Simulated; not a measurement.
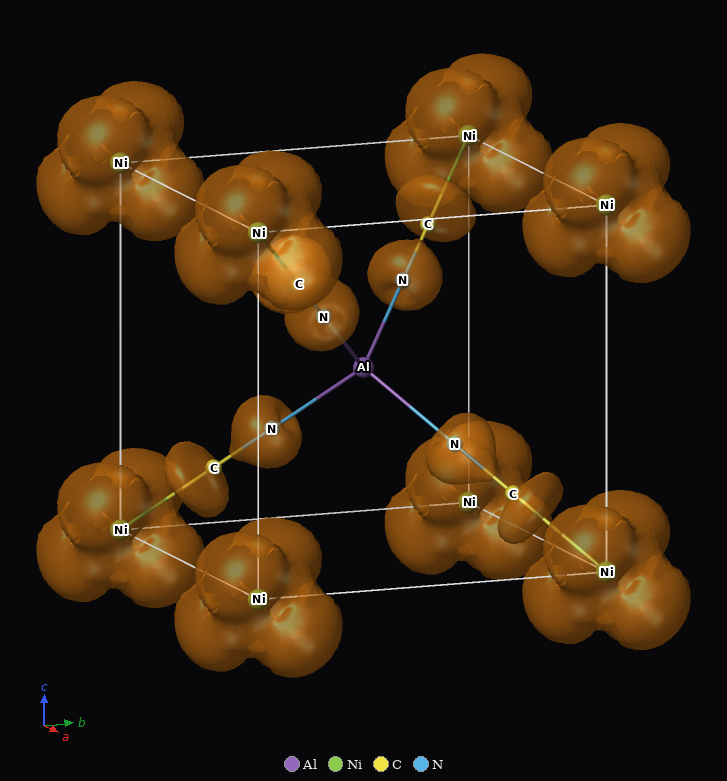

*AlNiC4N4. Isosurfaces of the spin density (up minus down) at +0.01 (orange) and −0.01 e/Å³ (purple), seen slightly off an axis. Sticks mark near contacts.*

Space group P-43m; a structure generated by program, which may or may not match a known phase; spin-polarised.

The calculation used an electronic-structure code, DFT PBE, scalar-relativistic, plane waves, PAW.

In a PAW calculation such maps are meaningful between the atoms, not at the nuclei.

```
Al Ni C N
1.0
     5.65565    0.00000    0.00000
     0.00000    5.65565    0.00000
     0.00000    0.00000    5.65565
Al Ni C N
1 1 4 4
Direct
  0.50000 0.50000 0.50000
  0.00000 0.00000 0.00000
  0.19179 0.19179 0.19179
  0.19179 0.80821 0.80821
  0.80821 0.19179 0.80821
  0.80821 0.80821 0.19179
  0.31200 0.31200 0.31200
  0.31200 0.68800 0.68800
  0.68800 0.31200 0.68800
  0.68800 0.68800 0.31200
```

Which atoms carry the moments, and with what signs?

The largest spin moments sit on Ni: +0.7 μB in one cell of 10 atoms: parallel main moments, as the calculation's own cell holds one site of this kind. The cell of the calculation (10 atoms) carries 1.0 μB of net spin moment. Only one sign reaches the isovalue.

Cost: the PBE cell relaxation behind this (10 atoms in its input) needed 3.2 min on one thread of AMD EPYC 7R43 (Zen 3), with a peak memory of 0.77 GiB. Command: `dft run input.yaml --threads 1 --pin off --max-ram 2560MiB --backend cpu --events-out ev --progress --plain --runs-dir out`. The host was shared, and the program was a development build.
